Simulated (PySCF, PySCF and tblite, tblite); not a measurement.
# C4H6F3NS: a path driven as rotation about a bond, and NMR exchange, part 2 of 2

PySCF and tblite. Atoms count from 0.

## (7) Shieldings, start: PBE0/pcSseg-1

What the job is given:

```
{"job": {"kind": "nmr", "xc": "PBE0", "basis": "pcSseg-1", "pop": false}, "charge": 0, "multiplicity": 1}
C     -1.556277     0.868838    -0.693145
N     -0.438581     0.152341    -0.127769
C     -0.712397    -0.509952     1.128451
C      0.760216     0.198730    -0.720191
S      1.088208     0.943994    -2.144588
C      1.908820    -0.506080    -0.015470
F      1.741185    -1.845163     0.022678
F      2.040906    -0.112809     1.268479
F      3.079642    -0.289469    -0.596497
H     -1.210543     1.476798    -1.526362
H     -2.000283     1.510282     0.068694
H     -2.309015     0.165135    -1.053004
H     -0.517143     0.160071     1.970410
H     -1.763247    -0.794799     1.142765
H     -0.115905    -1.409927     1.253636
```

Log:

```text
coarse grid: 14008 points
cycle   1  E = -907.5143945637  dE =  1.513e+00  |g| = 9.727e-01  |ddm| = 3.524e+00
cycle   2  E = -907.0411662046  dE =  4.732e-01  |g| = 1.817e+00  |ddm| = 2.292e+00
cycle   3  E = -907.6800659379  dE = -6.389e-01  |g| = 2.901e-01  |ddm| = 1.846e+00
cycle   4  E = -907.6984896820  dE = -1.842e-02  |g| = 1.035e-01  |ddm| = 4.074e-01
cycle   5  E = -907.7009687601  dE = -2.479e-03  |g| = 3.553e-02  |ddm| = 1.309e-01
cycle   6  E = -907.7012340326  dE = -2.653e-04  |g| = 7.558e-03  |ddm| = 3.044e-02
cycle   7  E = -907.7012455762  dE = -1.154e-05  |g| = 1.601e-03  |ddm| = 7.545e-03
cycle   8  E = -907.7012460916  dE = -5.154e-07  |g| = 4.617e-04  |ddm| = 1.618e-03
final grid: 134616 points
cycle   9  E = -907.7740180392  dE = -4.721e-05  |g| = 1.024e-02  |ddm| = 3.230e-02
cycle  10  E = -907.7739469840  dE =  7.106e-05  |g| = 1.930e-02  |ddm| = 2.996e-02
cycle  11  E = -907.7740424830  dE = -9.550e-05  |g| = 2.835e-03  |ddm| = 2.310e-02
cycle  12  E = -907.7740443103  dE = -1.827e-06  |g| = 3.613e-04  |ddm| = 2.504e-03
cycle  13  E = -907.7740443265  dE = -1.620e-08  |g| = 1.661e-04  |ddm| = 3.420e-04
cycle  14  E = -907.7740443307  dE = -4.132e-09  |g| = 6.002e-05  |ddm| = 1.336e-04
cycle  15  E = -907.7740443315  dE = -8.499e-10  |g| = 1.393e-05  |ddm| = 6.042e-05
converged SCF energy = -907.7740443315

GIAO shielding tensors (ppm)
atom      isotropic    diamagn.    paramagn.     s11        s22        s33       span
  0 C      143.509     245.650    -102.141    123.006    126.733    180.787     57.781
  1 N      105.887     331.644    -225.757    -36.545    165.286    188.920    225.465
  2 C      146.751     247.953    -101.202    128.100    129.916    182.238     54.138
  3 C       -3.903     255.160    -259.063   -142.099     34.700     95.690    237.789
  4 S      118.798    1056.489    -937.691   -452.947     83.195    726.147   1179.095
  5 C       61.865     242.924    -181.060     47.947     49.802     87.845     39.898
  6 F      250.272     474.633    -224.360    171.010    235.279    344.528    173.518
  7 F      253.502     475.968    -222.466    173.932    249.325    337.250    163.319
  8 F      235.478     467.621    -232.143    183.181    216.673    306.581    123.400
  9 H       25.890      29.226      -3.335     18.984     28.918     29.769     10.785
 10 H       28.979      29.433      -0.455     24.355     27.233     35.348     10.993
 11 H       28.879      29.163      -0.284     24.317     26.692     35.629     11.313
 12 H       28.353      30.285      -1.932     24.384     26.357     34.319      9.934
 13 H       28.806      30.422      -1.617     23.726     27.897     34.794     11.068
 14 H       27.729      30.741      -3.011     22.284     29.706     31.198      8.914
```

Run time: 30 s. Hardware: 1 thread of INTEL XEON PLATINUM 8581C at 2.30GHz, shared host; peak memory 0.86 GiB.

Key values: HOMO -6.54 eV, LUMO -1.66 eV; dipole 4.96 D.

## (8) Shieldings, saddle of leg 1: PBE0/pcSseg-1

What the job is given:

```
{"job": {"kind": "nmr", "xc": "PBE0", "basis": "pcSseg-1", "pop": false}, "charge": 0, "multiplicity": 1}
C     -1.413635     0.253338    -0.891548
N     -0.416890    -0.184164     0.078589
C     -0.861602     0.006841     1.454023
C      0.836258     0.400839    -0.154948
S      1.217058     1.970512    -0.079673
C      1.892621    -0.635964    -0.512004
F      1.543497    -1.322544    -1.611156
F      2.040281    -1.534180     0.474432
F      3.096045    -0.112191    -0.745496
H     -1.048863     0.037194    -1.894101
H     -1.634881     1.324500    -0.808580
H     -2.321638    -0.319184    -0.716325
H     -1.046828     1.061900     1.690164
H     -1.779180    -0.561416     1.588546
H     -0.102242    -0.385480     2.128075
```

Log:

```text
coarse grid: 14008 points
cycle   1  E = -907.5047726997  dE =  1.418e+00  |g| = 9.443e-01  |ddm| = 3.556e+00
cycle   2  E = -907.1732498928  dE =  3.315e-01  |g| = 1.659e+00  |ddm| = 1.654e+00
cycle   3  E = -907.6556549143  dE = -4.824e-01  |g| = 2.358e-01  |ddm| = 1.303e+00
cycle   4  E = -907.6673720023  dE = -1.172e-02  |g| = 1.078e-01  |ddm| = 3.507e-01
cycle   5  E = -907.6703799265  dE = -3.008e-03  |g| = 1.539e-02  |ddm| = 1.225e-01
cycle   6  E = -907.6704236741  dE = -4.375e-05  |g| = 4.449e-03  |ddm| = 1.517e-02
cycle   7  E = -907.6704272075  dE = -3.533e-06  |g| = 1.321e-03  |ddm| = 4.027e-03
final grid: 134616 points
cycle   8  E = -907.7432202625  dE = -3.480e-05  |g| = 1.160e-02  |ddm| = 2.842e-02
cycle   9  E = -907.7431242774  dE =  9.599e-05  |g| = 2.232e-02  |ddm| = 3.214e-02
cycle  10  E = -907.7432514620  dE = -1.272e-04  |g| = 3.259e-03  |ddm| = 2.458e-02
cycle  11  E = -907.7432540235  dE = -2.562e-06  |g| = 2.547e-04  |ddm| = 2.876e-03
cycle  12  E = -907.7432540315  dE = -7.981e-09  |g| = 1.311e-04  |ddm| = 2.413e-04
cycle  13  E = -907.7432540337  dE = -2.228e-09  |g| = 4.082e-05  |ddm| = 8.817e-05
cycle  14  E = -907.7432540341  dE = -3.611e-10  |g| = 5.729e-06  |ddm| = 5.044e-05
converged SCF energy = -907.7432540341

GIAO shielding tensors (ppm)
atom      isotropic    diamagn.    paramagn.     s11        s22        s33       span
  0 C      134.940     247.181    -112.242     99.354    122.102    183.364     84.011
  1 N      179.590     325.783    -146.193     87.911    198.407    252.451    164.540
  2 C      134.924     247.184    -112.260     99.340    122.064    183.368     84.029
  3 C      -78.823     258.988    -337.810   -287.649    -34.664     85.846    373.495
  4 S     -636.117    1056.734   -1692.852  -1997.384   -754.718    843.751   2841.135
  5 C       64.673     241.492    -176.819     48.099     57.138     88.783     40.684
  6 F      258.973     474.035    -215.061    172.736    241.586    362.598    189.861
  7 F      258.658     474.016    -215.358    172.549    241.099    362.325    189.776
  8 F      257.331     468.300    -210.968    188.451    253.014    330.528    142.077
  9 H       29.011      30.312      -1.301     23.703     27.907     35.424     11.722
 10 H       28.937      30.211      -1.275     25.020     27.829     33.960      8.940
 11 H       28.925      30.244      -1.319     25.491     26.512     34.771      9.280
 12 H       28.936      30.212      -1.276     25.022     27.827     33.959      8.938
 13 H       28.925      30.245      -1.320     25.492     26.511     34.771      9.279
 14 H       29.010      30.313      -1.303     23.700     27.909     35.420     11.720
```

It took 28 s on 1 thread of INTEL XEON PLATINUM 8581C at 2.30GHz, shared host; peak memory 0.86 GiB.

This run: HOMO -7.15 eV, LUMO -3.15 eV; dipole 2.88 D.

## (9) Single-point energy: PBE0/pcSseg-1

What the job is given:

```
{"job": {"kind": "sp", "xc": "PBE0", "basis": "pcSseg-1", "pop": false}, "charge": 0, "multiplicity": 1}
C     -0.401150    -0.969181     1.321855
N     -0.403846    -0.256830     0.051171
C     -1.056712    -0.987995    -1.026427
C      0.824671     0.302010    -0.296571
S      1.052105     1.897677    -0.373983
C      2.028704    -0.596544    -0.625592
F      2.473714    -0.387072    -1.872858
F      1.760403    -1.909112    -0.536604
F      3.057441    -0.365534     0.202463
H      0.091264    -0.351689     2.071119
H      0.094729    -1.945622     1.273194
H     -1.439670    -1.113978     1.615494
H     -0.602297    -1.965059    -1.227949
H     -2.096216    -1.134126    -0.736996
H     -1.027282    -0.383216    -1.931166
```

Log:

```text
coarse grid: 14008 points
cycle   1  E = -907.4887259113  dE =  1.423e+00  |g| = 9.623e-01  |ddm| = 3.549e+00
cycle   2  E = -907.1273577408  dE =  3.614e-01  |g| = 1.712e+00  |ddm| = 1.716e+00
cycle   3  E = -907.6480640793  dE = -5.207e-01  |g| = 2.315e-01  |ddm| = 1.347e+00
cycle   4  E = -907.6590145638  dE = -1.095e-02  |g| = 1.109e-01  |ddm| = 3.408e-01
cycle   5  E = -907.6622128741  dE = -3.198e-03  |g| = 1.725e-02  |ddm| = 1.249e-01
cycle   6  E = -907.6622697492  dE = -5.688e-05  |g| = 4.674e-03  |ddm| = 1.605e-02
cycle   7  E = -907.6622736072  dE = -3.858e-06  |g| = 1.433e-03  |ddm| = 4.240e-03
final grid: 134616 points
cycle   8  E = -907.7358746339  dE = -3.560e-05  |g| = 1.105e-02  |ddm| = 2.846e-02
cycle   9  E = -907.7357789348  dE =  9.570e-05  |g| = 2.200e-02  |ddm| = 3.098e-02
cycle  10  E = -907.7359040995  dE = -1.252e-04  |g| = 2.660e-03  |ddm| = 2.333e-02
cycle  11  E = -907.7359058100  dE = -1.710e-06  |g| = 2.480e-04  |ddm| = 2.406e-03
cycle  12  E = -907.7359058206  dE = -1.067e-08  |g| = 9.960e-05  |ddm| = 2.430e-04
cycle  13  E = -907.7359058218  dE = -1.194e-09  |g| = 4.084e-05  |ddm| = 7.462e-05
cycle  14  E = -907.7359058222  dE = -3.670e-10  |g| = 4.948e-06  |ddm| = 4.548e-05
converged SCF energy = -907.7359058222
```

Run time: 12 s. Hardware: 1 thread of INTEL XEON PLATINUM 8581C at 2.30GHz, shared host; peak memory 0.66 GiB.

Key values: HOMO -6.89 eV, LUMO -3.09 eV; dipole 2.63 D.

## (10) Kinetics and line shapes

What the job is given:

```
{"job": {"smiles": "CN(C)C(=S)C(F)(F)F", "charge": 0, "mult": 1, "motion": "rotation", "what": "amide", "atoms": [3, 1], "drives": [{"terms": [["t", [4, 3, 1, 0], 0.25], ["t", [4, 3, 1, 2], 0.25], ["t", [5, 3, 1, 0], 0.25], ["t", [5, 3, 1, 2], 0.25]], "by": 180, "n": 12}], "flip": [3, 1], "study": "path", "level": {"kind": "nmr", "xc": "PBE0", "basis": "pcSseg-1"}, "fields": [80, 100, 400], "first": 1, "seed": 371, "kind": "path"}, "charge": 0, "multiplicity": 1}
C     -1.556277     0.868838    -0.693145
N     -0.438581     0.152341    -0.127769
C     -0.712397    -0.509952     1.128451
C      0.760216     0.198730    -0.720191
S      1.088208     0.943994    -2.144588
C      1.908820    -0.506080    -0.015470
F      1.741185    -1.845163     0.022678
F      2.040906    -0.112809     1.268479
F      3.079642    -0.289469    -0.596497
H     -1.210543     1.476798    -1.526362
H     -2.000283     1.510282     0.068694
H     -2.309015     0.165135    -1.053004
H     -0.517143     0.160071     1.970410
H     -1.763247    -0.794799     1.142765
H     -0.115905    -1.409927     1.253636
```

Log:

```text
stationary points (kcal/mol above the start)
  n  kind          group   xTB      DFT    lowest mode
  0  minimum      C1       0.00     0.00      54.0
  1  saddle       Cs      20.79    19.23    -151.2
  2  saddle       Cs      22.40    23.83    -144.7
  3  minimum      C1       0.00     0.00      54.0

GFN2-xTB energies: T/K, barrier G, reaction G (kcal/mol), k forward, k back (1/s)
 150.00    20.23    -0.01   1.07e-17   1.04e-17
 200.00    20.29    -0.01   2.87e-10   2.81e-10
 250.00    20.37    -0.01   8.62e-06   8.47e-06
 298.15    20.45    -0.01    0.00696    0.00686
 350.00    20.54    -0.01       1.23       1.22
 400.00    20.64    -0.01       51.9       51.5
 500.00    20.84    -0.01   1.02e+04   1.01e+04

PBE0/pcSseg-1 + D3(BJ) energies: T/K, barrier G, reaction G (kcal/mol), k forward, k back (1/s)
 150.00    18.66    -0.01      2e-15   1.94e-15
 200.00    18.73    -0.01   1.42e-08   1.39e-08
 250.00    18.81    -0.01    0.00019   0.000186
 298.15    18.89    -0.01     0.0892     0.0877
 350.00    18.98    -0.01       10.3       10.2
 400.00    19.07    -0.01        317        313
 500.00    19.28    -0.01   3.95e+04   3.92e+04
```

Barriers by level (kcal/mol; entropies in cal/(mol K)). Zero-point and thermal terms come from xTB in every row. ΔG‡ leaves symmetry out; the rate counts one path and all 2 saddles; effective ΔG‡, where given, is the barrier that would give that rate by Eyring's equation alone:

| level | ΔE‡ | with zero-point | ΔH‡ | ΔS‡ | ΔG‡ (298 K) | ΔE of reaction | k at 298 K (1/s) | effective ΔG‡ |
| --- | --- | --- | --- | --- | --- | --- | --- | --- |
| GFN2-xTB | 20.79 | 20.09 | 19.64 | -2.7 | 20.45 | 0.00 | 0.007 | 20.40 |
| PBE0/pcSseg-1 + D3(BJ) | 19.23 | 18.53 | 18.08 | -2.7 | 18.89 | 0.00 | 0.089 | 18.88 |

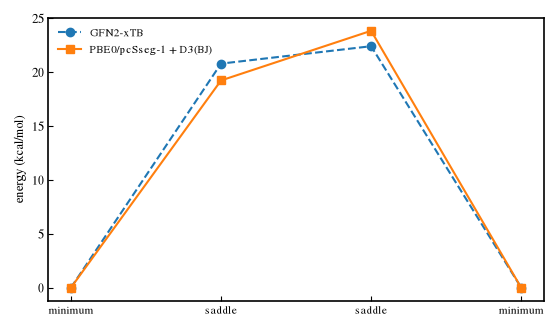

The xTB stationary points, at both levels.

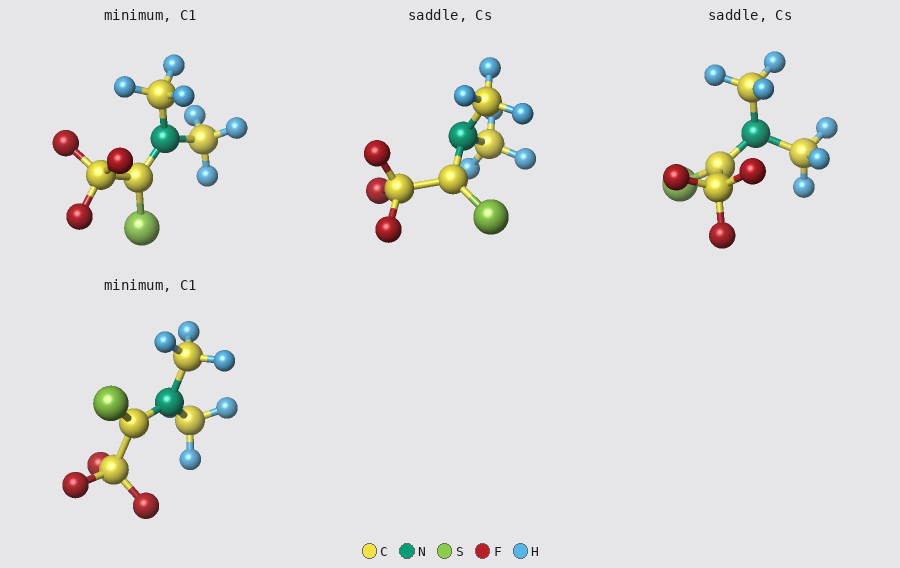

The stationary points in order.

Sites that the driver pairs across this motion, and where their lines would merge (no couplings; faster rotations or exchange between molecules can average them sooner):

| nucleus | sites: shielding (ppm) | proton frequency (MHz) | spread (Hz) | coalescence (K) | lines at 298 K |
| --- | --- | --- | --- | --- | --- |
| 13C | C0: 143.5; C2: 146.8 | 80 | 65 | 387 | 2 |
| 13C | C0: 143.5; C2: 146.8 | 100 | 82 | 391 | 2 |
| 13C | C0: 143.5; C2: 146.8 | 400 | 326 | 414 | 2 |
| 1H | H9, H10, H11: 27.92; H12, H13, H14: 28.30 | 80 | 30 | 376 | 2 |
| 1H | H9, H10, H11: 27.92; H12, H13, H14: 28.30 | 100 | 38 | 379 | 2 |
| 1H | H9, H10, H11: 27.92; H12, H13, H14: 28.30 | 400 | 152 | 401 | 2 |

## (11) Results

What follows sums up all 2 parts.

```
                        quantity                               value
barrier (PBE0/pcSseg-1 + D3(BJ))  ΔE‡ 19.2, ΔG‡(298 K) 18.9 kcal/mol
              barrier (GFN2-xTB)                   ΔE‡ 20.8 kcal/mol
                   rate at 298 K                           0.089 s⁻¹
                 end of the path   the start, renumbered or mirrored
           coalescence of 13C C0                    414 K at 400 MHz
```

DFT puts the top 19.2 kcal/mol above the start (xTB: 20.8); the rate from the DFT barrier is 0.089 s⁻¹ at 298 K. An error of 1.4 kcal/mol changes that rate tenfold. The 13C lines of C0 and its partners, 326 Hz apart at 400 MHz, merge at 414 K, so by this path alone the exchange at 298 K is slow for them; other paths were not followed.

Hardware for the timed runs behind this: one thread of Intel Xeon Platinum 8581C. The machines were shared with other jobs.
